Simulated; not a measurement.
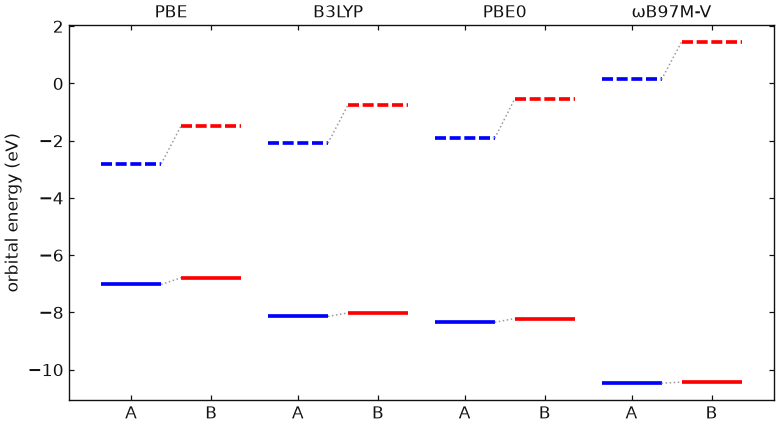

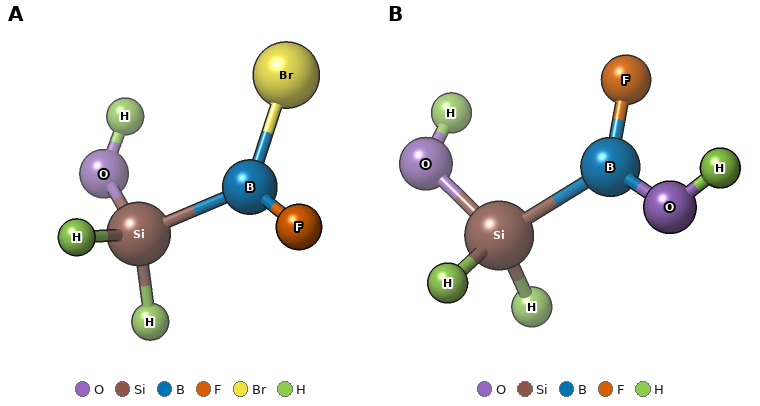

One change: A, BSiH₃OBrF (SMILES O[SiH2]B(F)Br), becomes B, BSiH₄O₂F (SMILES O[SiH2]B(O)F). Br on B is replaced by OH. HOMO (solid) and LUMO (dashed) computed in def2-TZVPP at PBE0-D4/def2-TZVP geometries, both minima by their frequencies, gas phase. Empty levels above zero depend strongly on the basis.

> What does the change do to HOMO and LUMO?

PBE: the HOMO rises by 0.24 eV, the LUMO rises by 1.33 eV, and the separation goes from 4.21 to 5.31 eV. B3LYP: the HOMO rises by 0.12 eV, the LUMO rises by 1.34 eV, and the separation goes from 6.05 to 7.27 eV. PBE0: the HOMO rises by 0.13 eV, the LUMO rises by 1.38 eV, and the separation goes from 6.43 to 7.68 eV. ωB97M-V: the HOMO rises by 0.04 eV, the LUMO rises by 1.31 eV, and the separation goes from 10.61 to 11.89 eV.

> Do the functionals agree on the effect?

They agree on the direction for both levels; the HOMO shift lies between 0.04 and 0.24 eV and the LUMO shift between 1.31 and 1.38 eV, while the separations themselves differ by up to 6.6 eV between functionals.

Known limits of this run: one conformer of each flexible molecule.
